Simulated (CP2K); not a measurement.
# One shape, several levels: doublet CH5FOSn+

Wanted: a comparison of 3 runs (AM1, GFN2-xTB, GFN1-xTB) of doublet CH5FOSn+. 

Program for the calculation: CP2K 2026.2.

2 further runs of the same task are left out: 2 set aside as unsound or not needed.

### Step 1. Starting point

CH5FOSn+ has 9 atoms, charge +1, and is taken as a doublet. As SMILES of the parent species, `[CH3][SnH]([OH])[F]`. Geometry: relaxed at PBE0-D4/def2-TZVP. This is one conformer, not always the lowest. That shape belongs to the parent species and isn't relaxed for this state.

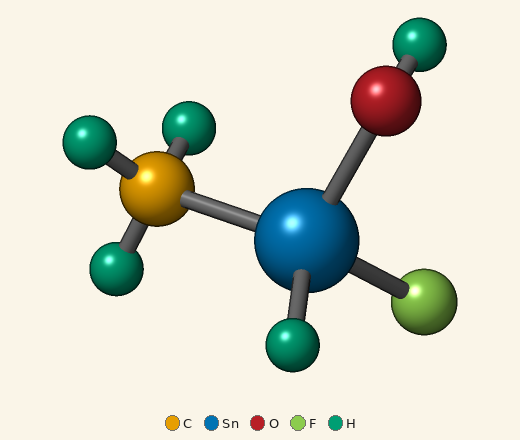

The structure, seen from a chosen angle (carbon amber, tin blue, oxygen red, fluorine green, hydrogen teal).

### Step 2. The energy at AM1 (run 1)

The input, molecule.xyz:

```xyz
9

C     -0.348000     1.320900    -0.172600
Sn    -0.271200    -0.757400     0.237600
O      1.527400    -1.346400     0.725000
F     -0.613200    -1.596000    -1.464600
H     -1.361700     1.603400    -0.455800
H     -0.043600     1.885400     0.708500
H      0.329800     1.539100    -0.997600
H     -1.308700    -1.477000     1.371800
H      2.177700    -1.218400     0.030600
```

The input, calc.inp:

```
&GLOBAL
    PROJECT calc
    RUN_TYPE ENERGY
    PRINT_LEVEL MEDIUM
&END GLOBAL
&FORCE_EVAL
    METHOD QS
    &DFT
        CHARGE 1
        MULTIPLICITY 2
        LSD T
        # Quickstep
        &QS
            METHOD AM1
            EPS_DEFAULT 1.0E-10
            &SE
                &COULOMB
                    CUTOFF [angstrom] 50
                    RC_RANGE [angstrom] 0
                &END COULOMB
                &EXCHANGE
                    CUTOFF [angstrom] 50
                    RC_RANGE [angstrom] 0
                &END EXCHANGE
            &END SE
        &END QS
        &POISSON
            PERIODIC NONE
            POISSON_SOLVER ANALYTIC
        &END POISSON
        # SCF settings
        &SCF
            SCF_GUESS ATOMIC
            EPS_SCF 1.0E-06
            MAX_SCF 100
            ADDED_MOS 8
            &DIAGONALIZATION
                ALGORITHM STANDARD
            &END DIAGONALIZATION
            &MIXING
                METHOD DIRECT_P_MIXING
                ALPHA 0.4
            &END MIXING
        &END SCF
        &PRINT
            &MOMENTS
                PERIODIC F
                REFERENCE COM
                MAX_MOMENT 1
            &END MOMENTS
            &MO ON
                ENERGIES T
                OCCUPATION_NUMBERS T
                NDIGITS 6
                &EACH
                    QS_SCF 0
                &END EACH
                ADD_LAST NUMERIC
            &END MO
            &HIRSHFELD OFF
            &END HIRSHFELD
        &END PRINT
    &END DFT
    # structure
    &SUBSYS
        # box in angstrom
        &CELL
            ABC 13.5 13.5 12.8
            PERIODIC NONE
        &END CELL
        &TOPOLOGY
            COORD_FILE_NAME molecule.xyz
            COORD_FILE_FORMAT XYZ
            &CENTER_COORDINATES
            &END CENTER_COORDINATES
        &END TOPOLOGY
    &END SUBSYS
&END FORCE_EVAL
```

On the command line:

```bash
$ OMP_NUM_THREADS=1 cp2k.psmp calc.inp > calc.out
```

Standard output:

```text
CP2K| version string:                                       CP2K version 2026.2
[...]
 GLOBAL| Method name                                                        CP2K
[...]
 GLOBAL| Run type                                                         ENERGY
[...]
                             - Atoms:                                          9
[...]
                             - Spherical basis functions:                     21
[...]
 Number of electrons:                                                         13
[...]
     1 P_Mix/Diag. 0.40E+00    0.0     0.39175848       -34.1691088796 -3.42E+01
[...]
    43 DIIS/Diag.  0.32E-06    0.0     0.00000063       -39.4812304071 -7.40E-12
  *** SCF run converged in    43 steps ***
  Core-core repulsion energy [eV]:                           1453.25412700081824
  Core Hamiltonian energy [eV]:                             -1770.35378256417744
  Two-electron integral energy [eV]:                        -1514.47852034536004
  Electronic energy [eV]:                                   -2527.59304273685757
  Total energy [eV]:                                        -1074.33891573603933
  Atomic reference energy [eV]:                              1082.11681750867206
  Heat of formation [kcal/mol]:                               179.36269007048364
[...]
 SE_DIPOLE| Moment [Debye]         -0.26712081      -4.96140841      -1.15892650
 SE_DIPOLE| Derivative [a.u.]       0.00000000       0.00000000       0.00000000
 ENERGY| Total FORCE_EVAL ( QS ) energy [hartree]            -39.481230407074229
[...]
```

It took 1.2 s on 1 thread of Intel Xeon at 2.70GHz, shared host; peak memory 0.19 GiB.

### Step 3. The energy at GFN2-xTB (run 2)

The input, mol.inp:

```
&FORCE_EVAL
 METHOD Quickstep
 &DFT
  CHARGE 1
  MULTIPLICITY 2
  UNRESTRICTED_KOHN_SHAM T
  &QS
   METHOD XTB
   EPS_DEFAULT 1.0E-10
   &XTB
    GFN_TYPE TBLITE
    &TBLITE
     METHOD GFN2
    &END TBLITE
    CHECK_ATOMIC_CHARGES F
   &END XTB
  &END QS
  &POISSON
   PERIODIC NONE
   POISSON_SOLVER ANALYTIC
  &END POISSON
  &SCF
   SCF_GUESS ATOMIC
   EPS_SCF 1.0E-07
   MAX_SCF 150
   ADDED_MOS 2
   &DIAGONALIZATION
    ALGORITHM STANDARD
   &END DIAGONALIZATION
   &MIXING
    METHOD DIRECT_P_MIXING
    ALPHA 0.4
   &END MIXING
   &SMEAR ON
    METHOD FERMI_DIRAC
    ELECTRONIC_TEMPERATURE [K] 300
    FIXED_MAGNETIC_MOMENT 1.0
   &END SMEAR
  &END SCF
  &PRINT
   &MOMENTS
    PERIODIC F
    REFERENCE COM
    MAX_MOMENT 1
   &END MOMENTS
   &MO ON
    ENERGIES T
    OCCUPATION_NUMBERS T
    NDIGITS 6
    &EACH
     QS_SCF 0
    &END EACH
    ADD_LAST NUMERIC
   &END MO
   &HIRSHFELD OFF
   &END HIRSHFELD
  &END PRINT
 &END DFT
 &SUBSYS
  &CELL
   ABC 19.5 19.5 18.8
   PERIODIC NONE
  &END CELL
  &COORD
   SCALED T
   C    0.46123077   0.56031795   0.49328723
   Sn   0.46516923   0.45373846   0.51510638
   O    0.55740513   0.42353333   0.54103191
   F    0.44763077   0.41073333   0.42456383
   H    0.40924615   0.57480513   0.47822340
   H    0.47684103   0.58926667   0.54015426
   H    0.49598974   0.57150769   0.44940426
   H    0.41196410   0.41683590   0.57543617
   H    0.59075385   0.43009744   0.50409574
  &END COORD
 &END SUBSYS
&END FORCE_EVAL

&GLOBAL
 PROJECT mol
 RUN_TYPE ENERGY
 PRINT_LEVEL MEDIUM
&END GLOBAL
```

On the command line:

```bash
$ OMP_NUM_THREADS=1 cp2k.psmp -i mol.inp -o mol.out
```

Standard output:

```text
CP2K| version string:                                       CP2K version 2026.2
[...]
 GLOBAL| Method name                                                        CP2K
[...]
 GLOBAL| Run type                                                         ENERGY
[...]
                             - Atoms:                                          9
[...]
                             - Spherical basis functions:                     26
[...]
 Number of electrons:                                                         13
[...]
  *** SCF run converged in    49 steps ***
[...]
  Fermi energy:                                                -0.59052527339850
[...]
 TB_DIPOLE| Moment [Debye]         -0.40645707       5.24825462       1.35910015
 TB_DIPOLE| Derivative [a.u.]       0.00000000       0.00000000       0.00000000
[...]
 ENERGY| Total FORCE_EVAL ( QS ) energy [hartree]            -15.040539692090109
[...]
```

Wall time 1.4 s (1 thread of Intel Xeon at 2.70GHz, shared host); peak memory 0.19 GiB.

### Step 4. A single-point energy at GFN1-xTB (run 3)

The input, mol.inp:

```
&FORCE_EVAL
  METHOD QS
  &DFT
    CHARGE 1
    MULTIPLICITY 2
    UNRESTRICTED_KOHN_SHAM T
    &QS
      METHOD XTB
      EPS_DEFAULT 1.0E-10
      &XTB
        GFN_TYPE 1
        CHECK_ATOMIC_CHARGES F
      &END XTB
    &END QS
    &POISSON
      PERIODIC NONE
      POISSON_SOLVER ANALYTIC
    &END POISSON
    # self-consistent field
    &SCF
      SCF_GUESS ATOMIC
      EPS_SCF 1.0E-06
      MAX_SCF 40
      &OT ON
        MINIMIZER DIIS
        PRECONDITIONER FULL_ALL
      &END OT
      &OUTER_SCF
        EPS_SCF 1.0E-06
        MAX_SCF 10
      &END OUTER_SCF
    &END SCF
    # extra output
    &PRINT
      &MOMENTS
        PERIODIC F
        REFERENCE COM
        MAX_MOMENT 1
      &END MOMENTS
      &MO_CUBES
        NLUMO 5
        NHOMO -1
        WRITE_CUBE F
      &END MO_CUBES
      &HIRSHFELD OFF
      &END HIRSHFELD
    &END PRINT
  &END DFT
  # structure
  &SUBSYS
    # box in angstrom
    &CELL
      ABC [angstrom] 19.5 19.5 18.8
      PERIODIC NONE
    &END CELL
    &COORD
      UNIT bohr
      C     -0.6576247     2.4961392    -0.3261667
      Sn    -0.5124937    -1.4312786     0.4489989
      O      2.8863677    -2.5443273     1.3700514
      F     -1.1587801    -3.0160029    -2.7676929
      H     -2.5732401     3.0299869    -0.8613372
      H     -0.0823921     3.5628896     1.3388710
      H      0.6232317     2.9084775    -1.8851908
      H     -2.4730846    -2.7911255     2.5923263
      H      4.1152566    -2.3024423     0.0578256
    &END COORD
    &TOPOLOGY
      &CENTER_COORDINATES
      &END CENTER_COORDINATES
    &END TOPOLOGY
  &END SUBSYS
&END FORCE_EVAL

&GLOBAL
  PROJECT_NAME mol
  RUN_TYPE ENERGY
  PRINT_LEVEL MEDIUM
&END GLOBAL
```

On the command line:

```bash
$ OMP_NUM_THREADS=1 cp2k.psmp mol.inp > mol.out
```

Standard output:

```text
CP2K| version string:                                       CP2K version 2026.2
[...]
 GLOBAL| Method name                                                        CP2K
[...]
 GLOBAL| Run type                                                         ENERGY
[...]
                             - Atoms:                                          9
[...]
                             - Spherical basis functions:                     31
[...]
 Number of electrons:                                                         13
[...]
     1 OT DIIS     0.15E+00    0.0     0.07421342       -16.2951375324 -1.63E+01
[...]
    26 OT DIIS     0.15E+00    0.0     0.00000084       -16.5611674046 -3.36E-10
  *** SCF run converged in    26 steps ***
[...]
 TB_DIPOLE| Moment [Debye]         -1.20539999       5.03151281       1.55766196
 TB_DIPOLE| Derivative [a.u.]       0.00000000       0.00000000       0.00000000
[...]
 ENERGY| Total FORCE_EVAL ( QS ) energy [hartree]            -16.561167404622733
[...]
```

Wall time 1.9 s (1 thread of Intel Xeon at 2.70GHz, shared host); peak memory 0.2 GiB.

### Step 5. The series

```
run     level  SCF convergence threshold  iteration cap  energy (Eh)  HOMO energy (eV)  LUMO energy (eV)  wall time
  1       AM1                      1e-06            100   -39.481230            -16.75            -10.04      1.2 s
  2  GFN2-xTB                      1e-07            150   -15.040540            -18.23            -17.84      1.4 s
  3  GFN1-xTB                      1e-06             40   -16.561167            -19.00                 –      1.9 s
```

### Step 6. Results

| quantity | value |
| --- | --- |
| run 3: total energy | -16.56117 Eh |
| run 3: HOMO energy (highest over α and β) | -19.00 eV |
| run 3: dispersion energy | -5.91 kJ/mol |

Force-field and semi-empirical energies have zeros of their own, so their totals don't compare. All runs together took 4.5 s, the longest 1.9 s.
